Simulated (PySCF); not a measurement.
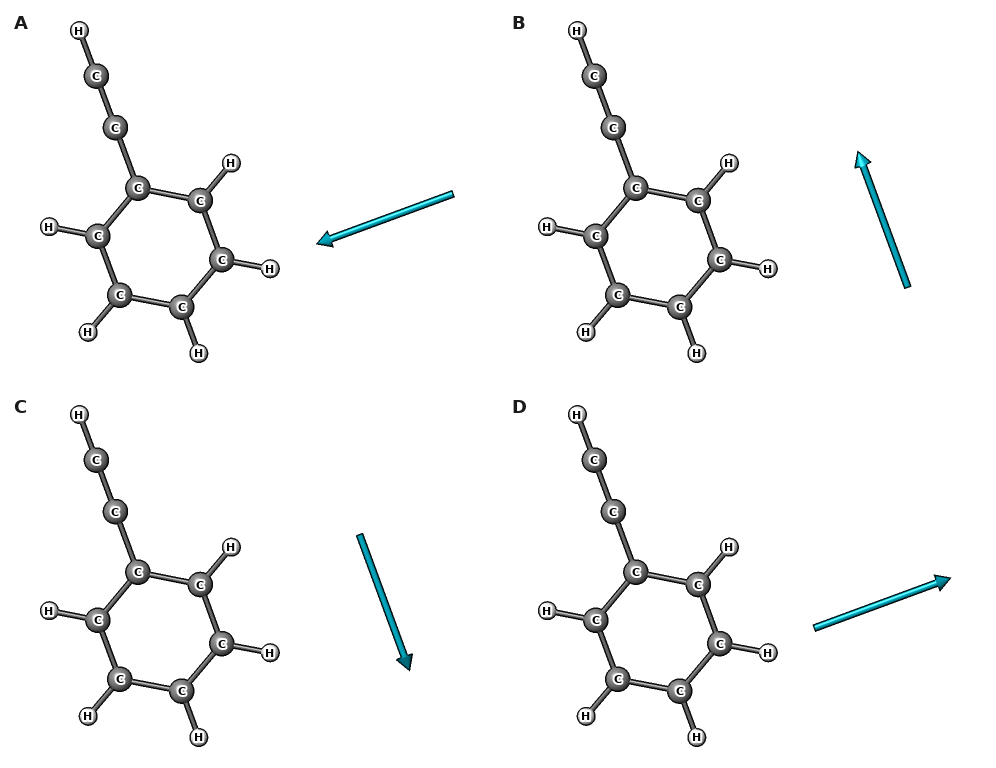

The same molecule four times, each with an arrow. Computed geometry: PBE0-D3(BJ)/def2-SVP optimisation. No frequency run is at hand to confirm it as a minimum. Method: HF/def2-SVPD, gas phase (PySCF 2.14.0).

**Which arrow points along the dipole moment, from the negative to the positive end?**

C. The dipole moment is 0.73 D.

Time and hardware: the TDDFT HF/def2-SVPD run behind this (14 atoms in its input) took 29 s of wall time on one thread (processor not recorded).
